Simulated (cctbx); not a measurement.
# Structure factors of Al: free atoms against the crystal

Al in the cubic space group Fm3̄m, a = 4.050 Å. Static structure factors of the conventional cell, from a PBE density from GPAW (a 700 eV cutoff and 17 × 17 × 17 k-points), are set against those of free spherical atoms at the same places.

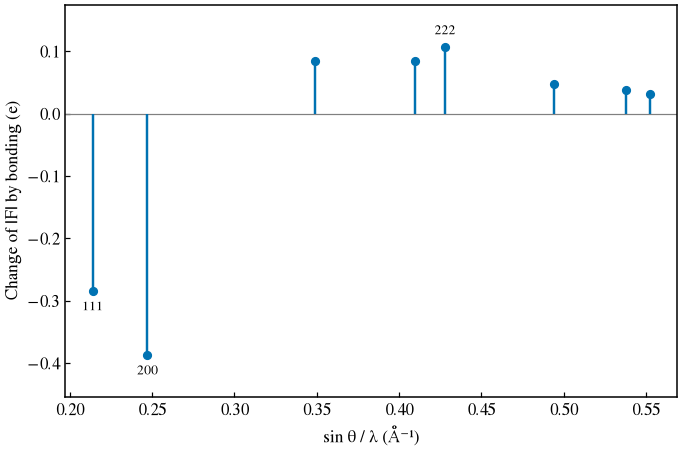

Among the reflections shown the largest change is on 200: |F| goes from 33.98 to 33.59 e, a change of −1.1 %. Past 0.35 Å⁻¹ no reflection shown changes by more than 0.11 e. The outer electrons, which bonding moves, are spread out in space, so they scatter to low angles; the compact cores rule the rest.

Values given without a source come from calculations.

Measured cost of this study's runs, whether or not they are used above (Al), on shared hosts:

| program | run | level | atoms | k-mesh | cutoff | hardware | wall time |
| --- | --- | --- | --- | --- | --- | --- | --- |
| GPAW | SCF and density | PBE | 1 | 17×17×17 | 700 eV | 4 MPI ranks of Arm Neoverse V1 | 6.3 s |
| cctbx | structure factors | – | – | – | – | 1 thread of Arm Neoverse V1 | 0.31 s |

Each time is that of one step. Some steps read the files of earlier runs, which need not all be listed here.
